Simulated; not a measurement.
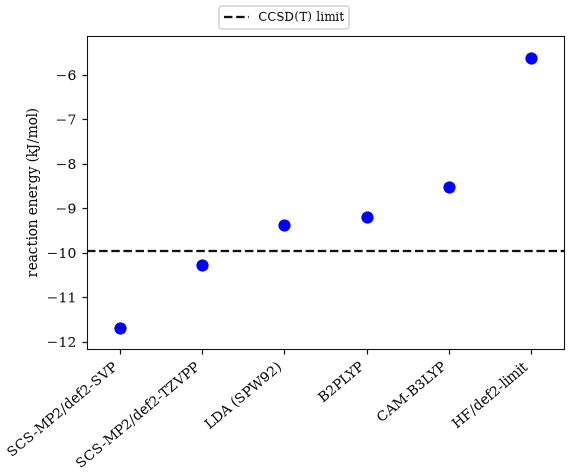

Electronic reaction energy of C₂H₈N₂Si (CN(C)[Si]N) [singlet] + CH₄SSi (C[Si]S) [singlet] → C₃H₉NSi (C[Si]N(C)C) [singlet] + SiNH₃S (N[Si]S) [singlet] (SMILES in brackets) at several levels (functionals in def2-TZVPP unless a basis is named), isolated molecules at PBE0-D4 triple-zeta geometries, minima by their frequencies, no zero-point or thermal terms. The line is frozen-core CCSD(T) at the basis limit (MP2 extrapolated from triple and quadruple zeta, plus CCSD(T) less MP2 in a smaller set). B2PLYP holds a correlation term that converges slowly with the basis, so part of the distance to the limit is basis error. No dispersion term is added to B2PLYP. The distance of SCS-MP2/def2-SVP and SCS-MP2/def2-TZVPP to the limit includes basis error.

### What do zero-point energy and temperature add?

Zero-point change 1.7 kJ/mol; at 298.15 K and 1 bar the CCSD(T) limit plus thermal terms gives an enthalpy of reaction of −9.2 and a free energy of −4.8 kJ/mol (harmonic PBE0-D4 modes, ideal gas).

### What range do the values span, the line included?

From −11.7 kJ/mol (SCS-MP2/def2-SVP) to −5.6 kJ/mol (HF/def2-limit).

Known limits of this run: one conformer of each flexible molecule.
